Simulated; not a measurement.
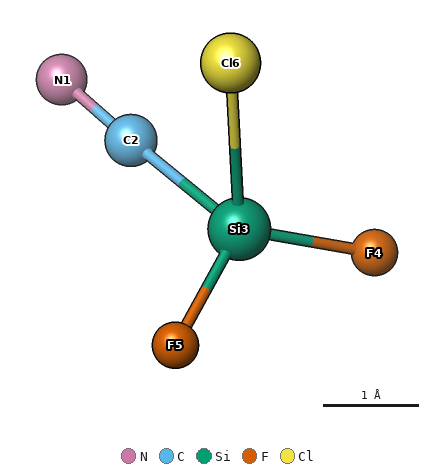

Figure 1. The structure (ball-and-stick view, seen at a tilt; atoms are numbered from 1 in the order of the input).

**Run report: CClF₂NSi (charge +1), single-point calculation**

The run: single-point calculation of CClF₂NSi, charge +1, multiplicity 2. Method and program: B2PLYP/def2-SVP, UKS.

The geometry was optimised with r2SCAN/def2-SVP.

### Input file
```yaml
crystal:
  periodic: [false, false, false]
  atoms:
    - {symbol: "N", position_ang: [1.838115, -0.861708, 1.286218]}
    - {symbol: C, position_ang: [0.956269, -0.520357, 0.565541]}
    - {symbol: Si, position_ang: [-0.437968, 0.071579, -0.499479]}
    - {symbol: F, position_ang: [-1.616701, -0.952859, -0.626122]}
    - {symbol: F, position_ang: [0.028190, 0.758841, -1.828121]}
    - {symbol: Cl, position_ang: [-0.726005, 1.440505, 1.055762]}
basis:
  gaussian:
    orbitals: def2-SVP
total_charge: 1
magnetization:
  spin_polarized: true
  initial_magnetization: 1
hamiltonian:
  xc: {name: B2PLYP}
correlation:
  frozen_orbitals: {C: 1, Cl: 5, F: 1, "N": 1, Si: 5}
```

Run as:
```bash
dft run run.yaml --threads 1 --pin off --max-ram 3480MiB --events-out events.jsonl --progress --plain --runs-dir runs
```

### The program's output
```
Functional definition: B2PLYP
  name "B2PLYP"
  parameter a = 0.53
  parameter c = 0.27
  exchange = (1 - a)*b88_x + a*exact_x
  correlation = (1 - c)*lyp_c + c*(mp2_os + mp2_ss)
867 factors; integrals over basis functions are off by at most 9.7e-4 eV
mean field evaluation 1: about -28310.2915 eV, gradient 4.7e1 eV
mean field evaluation 2: about -28310.2949 eV, gradient 4.7e1 eV
mean field evaluation 4: about -28317.8832 eV, gradient 1.3e1 eV
mean field evaluation 8: about -28318.8019 eV, gradient 5.8e-1 eV
mean field evaluation 16: about -28318.8146 eV, gradient 1.3e-2 eV
mean field evaluation 32: about -28318.8146 eV, gradient 1.0e-5 eV
mean field -28318.81461549 eV, -1040.6972419372 hartree, gradient 3.5e-6 eV, S^2 0.791797; 4 other end points of the search recorded, 0 dependent functions left out
14 core orbitals not correlated: weight in the atoms' cores, before any rotation towards them, 1.000 or more for the frozen orbitals, at most 0.000 for the correlated occupied ones
reference -28318.81474067 eV, -1040.6972465375 hartree; 17, 16 occupied and 61, 62 virtual orbitals, 867 factors
second order -28.48958095 eV of doubles, -0.00000000 eV of singles
Total energy: -28326.50692752 eV, -1040.9799291905 hartree
```

### Summary

| quantity | value |
| --- | --- |
| outcome | converged |
| total energy | −1040.979929 hartree |
| SCF energy | −1040.697247 hartree |
| basis functions | 92 |
| ⟨S²⟩ | 0.792 |
| SCF solution under orbital rotations | stable |
| hardware | 1 thread of Arm Neoverse V2, 24 GiB of memory available, shared host |
| wall time | 19 s |
| peak memory | 0.32 GiB |
